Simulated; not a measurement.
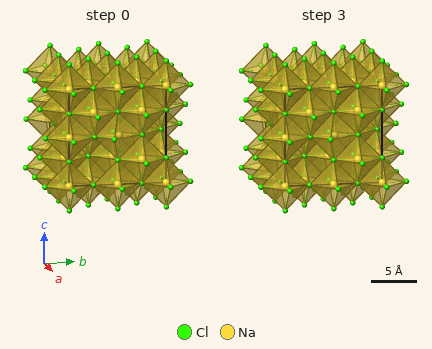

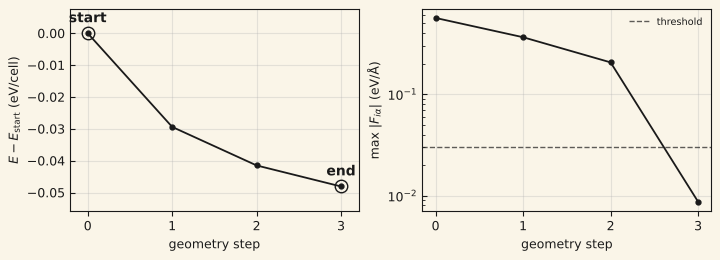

First and last geometry of a relaxation of a defect cell of composition Cl33Na32 (cell charge +1), with the history of the run. Style: polyhedral. Shown: the cell of the calculation, slightly off an axis.

These are results of DFT, HSE06, PAW, plane waves, not measurements. Set-up: plane-wave cutoff 420 eV; k-point mesh 1 × 1 × 1; mesh shifted by (0.25, 0.25, 0.25); no spin polarisation; atoms relaxed in a fixed cell; force threshold 0.03 eV/Å; at most 80 steps.

What do the curves and the structures tell?

It converged. Over 3 geometry steps the energy falls by 48.1 meV per cell of the calculation. Largest force component: 0.56 eV/Å at the start, 0.0087 eV/Å at the end. A Cl atom moves most: 0.045 Å along [1 1 0]. By element the largest moves are Cl 0.045 Å, Na 0.042 Å. The lattice vectors keep their values. Among the contacts that change: Cl–Cl 2.140 → 2.052 Å, Cl–Na 2.682 → 2.641 Å, Cl–Na 2.887 → 2.858 Å, Cl–Na 3.111 → 3.136 Å. Bond angles that change, for instance: Na–Cl–Na 137.0° → 133.7°, Cl–Na–Cl 150.3° → 152.8°, Cl–Na–Cl 109.0° → 106.6°. The run took 26 s on 1 × NVIDIA GB200 with 8 threads of Arm Neoverse-V2, peak memory 3.7 GiB.

Limits of the set-up: the cell is charged, on a uniform background, and energies carry no finite-size correction.
